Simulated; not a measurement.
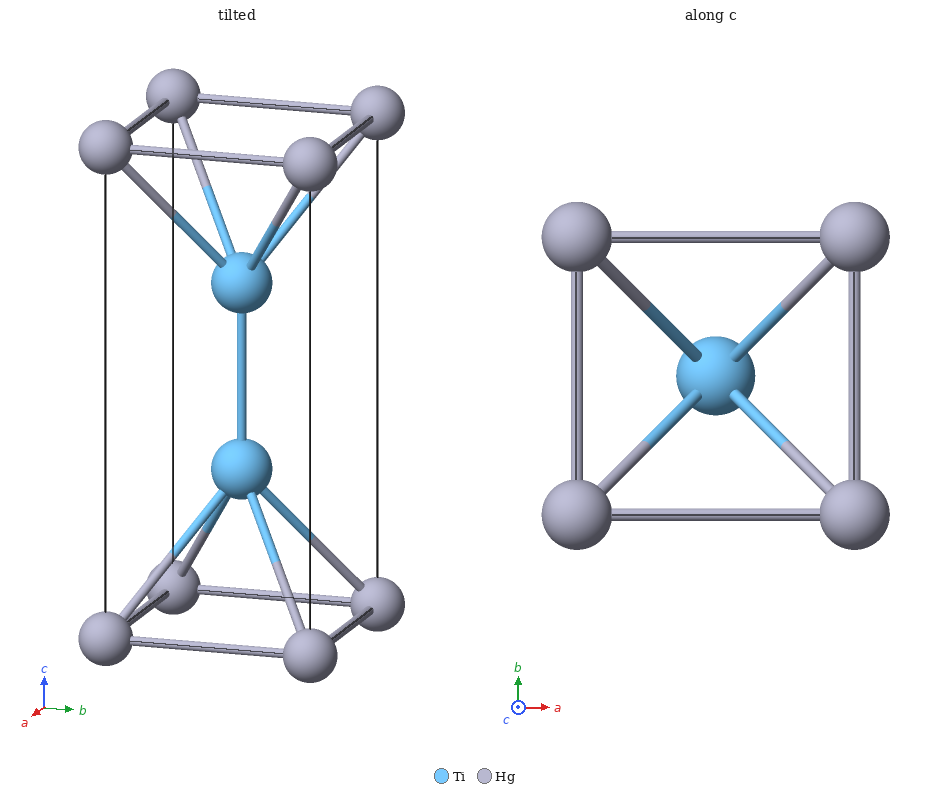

The figure gives a ball-and-stick picture of the atoms, viewed slightly off an axis and along the c axis. The wireframe shows the conventional unit cell. Cell: a = 2.92 Å, b = 2.92 Å, c = 6.89 Å, α = 90.00°, β = 90.00°, γ = 90.00°.

The initial geometry was a structure type filled with these elements by a generator (whether the compound takes this form wasn't checked). Earlier steps of the study, as a rule a relaxation of our own, may have changed the cell and positions, so they can lie some per cent off the listed ones. The program was used for an electronic-structure calculation on it.

Q: What is this?

A: It has the composition Ti₂Hg. Space group: P4/mmm (No. 123). Lattice: primitive tetragonal. In the cell are 2 Ti, 1 Hg, which makes 1 formula unit. The coordination, counted out to bonding distance, is Ti 9 and Hg 12.

Computed with DFT PBE, scalar-relativistic, plane waves, PAW. Settings: a cutoff energy of 420 eV, a 16×16×8 k-point grid, Gaussian smearing of 0.1 eV, collinear spins.

Q: Which atoms carry magnetic moments in this run, and how do they order?

A: The state reached is ferromagnetic. Sizes: Ti 0.9 μB; net moment 2.4 μB in the run's cell of 3 atoms.

Q: What is the electronic character?

A: A metal: bands cross the Fermi level.

Q: What does a Bader analysis give?

A: Ti +0.54 e; Hg -1.07 e.

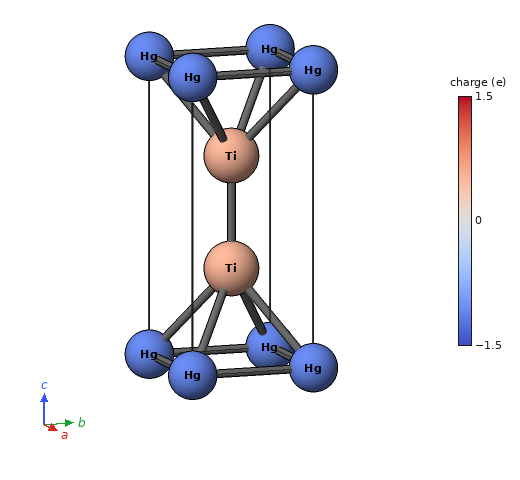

The atoms coloured by those charges. The run's cell of 3 atoms is drawn.

Q: Does this geometry sit at a stationary point of the energy?

A: Yes. All forces vanish to within 0.01 eV/Å. The pressure is 0.0 GPa, close to zero.

The run behind this (3 atoms in its input, 2 SCF iterations) took 48 s on one thread of Intel Xeon 6975P-C (Granite Rapids), with a peak memory of 0.83 GiB. The command was `dft run input.yaml --threads 1 --pin off --max-ram 2560MiB --backend cpu --events-out ev --progress --plain --runs-dir out`. The host was shared, so the time is rough. The program was a development build.
